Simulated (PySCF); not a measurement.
# NMR shielding calculation of C4H8OP2Si (charge +2)

C4H8OP2Si, charge +2, computed with GIAO r2SCAN/pcSseg-1 NMR shielding, non-relativistic, gas phase (PySCF 2.14.0).

The run did not end well. The geometry comes from this level: GFN2-xTB.

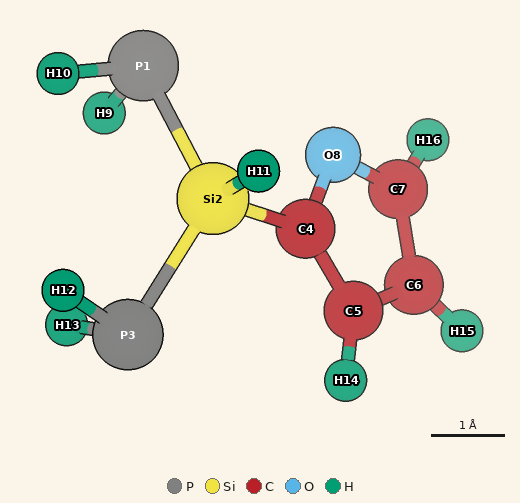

Figure 1. The structure as given in the input (ball-and-stick view, seen at a tilt; atoms are numbered from 1 in the order of the input).

**The input**
```
{"job": {"kind": "nmr", "xc": "r2SCAN", "basis": "pcSseg-1", "pop": true, "scf": {"guess": "random", "max_cycle": 84}}, "charge": 2, "multiplicity": 1}
P     -1.688762     1.734470     1.514604
Si    -1.204611    -0.381651     0.898729
P     -2.209521    -1.365878    -0.872212
C      0.620301    -0.269241     0.501213
C      1.487318    -0.987886    -0.276008
C      2.747610    -0.362289    -0.156880
C      2.558030     0.695048     0.681725
O      1.282872     0.759742     1.080686
H     -1.447719     2.278568     0.260875
H     -3.051507     1.643821     1.272994
H     -1.442842    -1.254553     2.060522
H     -3.489849    -1.207560    -0.370884
H     -2.305795    -0.212621    -1.635357
H      1.240507    -1.852018    -0.859225
H      3.664568    -0.652601    -0.627693
H      3.231803     1.443593     1.050467
```

The first line tells a small driver script what to run in PySCF; the rest is the geometry in Å.

Machine: 1 CPU thread, shared host.

Command:
```bash
OMP_NUM_THREADS=1 python <driver script> task.json out
```

**What the program printed**
```
start from random orthonormal orbitals
final grid: 134800 points
cycle   1  E = -998.3852181775  dE = -6.238e+02  |g| = 3.625e+01  |ddm| = 7.079e+02
cycle   2  E = -501.2770848007  dE =  4.971e+02  |g| = 3.154e+01  |ddm| = 8.634e+01
cycle   3  E = -1047.6022265680  dE = -5.463e+02  |g| = 1.840e+01  |ddm| = 8.574e+01
cycle   4  E = -1136.3437028421  dE = -8.874e+01  |g| = 1.331e+01  |ddm| = 4.092e+01
cycle   5  E = -1087.7496181724  dE =  4.859e+01  |g| = 1.088e+01  |ddm| = 4.530e+01
cycle   6  E = -1138.2040510934  dE = -5.045e+01  |g| = 1.162e+01  |ddm| = 3.894e+01
cycle   7  E = -1187.6015860841  dE = -4.940e+01  |g| = 4.344e+00  |ddm| = 2.154e+01
cycle   8  E = -1182.1785610780  dE =  5.423e+00  |g| = 7.180e+00  |ddm| = 1.586e+01
cycle   9  E = -1192.7068020005  dE = -1.053e+01  |g| = 4.541e+00  |ddm| = 1.161e+01
cycle  10  E = -1202.4559599113  dE = -9.749e+00  |g| = 1.615e+00  |ddm| = 9.312e+00
[... 64 cycles left out ...]
cycle  75  E = -1203.4259970883  dE = -9.859e-03  |g| = 4.279e-01  |ddm| = 1.141e-01
cycle  76  E = -1203.4151144912  dE =  1.088e-02  |g| = 4.413e-01  |ddm| = 3.150e-01
cycle  77  E = -1203.4246629648  dE = -9.548e-03  |g| = 4.228e-01  |ddm| = 1.779e+00
cycle  78  E = -1203.4125650766  dE =  1.210e-02  |g| = 4.403e-01  |ddm| = 4.609e-01
cycle  79  E = -1203.5064740641  dE = -9.391e-02  |g| = 3.180e-01  |ddm| = 9.609e-01
cycle  80  E = -1203.5119928380  dE = -5.519e-03  |g| = 3.111e-01  |ddm| = 1.486e+00
cycle  81  E = -1203.4219913079  dE =  9.000e-02  |g| = 4.265e-01  |ddm| = 1.608e+00
cycle  82  E = -1203.4259595851  dE = -3.968e-03  |g| = 4.229e-01  |ddm| = 6.682e-02
cycle  83  E = -1203.4326481532  dE = -6.689e-03  |g| = 4.051e-01  |ddm| = 1.762e+00
cycle  84  E = -1203.5634871138  dE = -1.308e-01  |g| = 1.000e-01  |ddm| = 1.069e+00
SCF not converged, last energy = -1203.5634871138
```

**What the run reported**

```tsv
quantity	value
outcome	not converged
total energy	−1203.563487 hartree
HOMO	−15.63 eV
LUMO	−15.62 eV
wall time	3.5 min
peak memory	0.66 GiB
```

Some settings of this run were drawn to be unusual or wrong. The run did not converge. At least one of its steps failed, so the values that rest on that step are not results.

Hardware: one thread of Arm Neoverse V1. The machine was shared with other jobs.
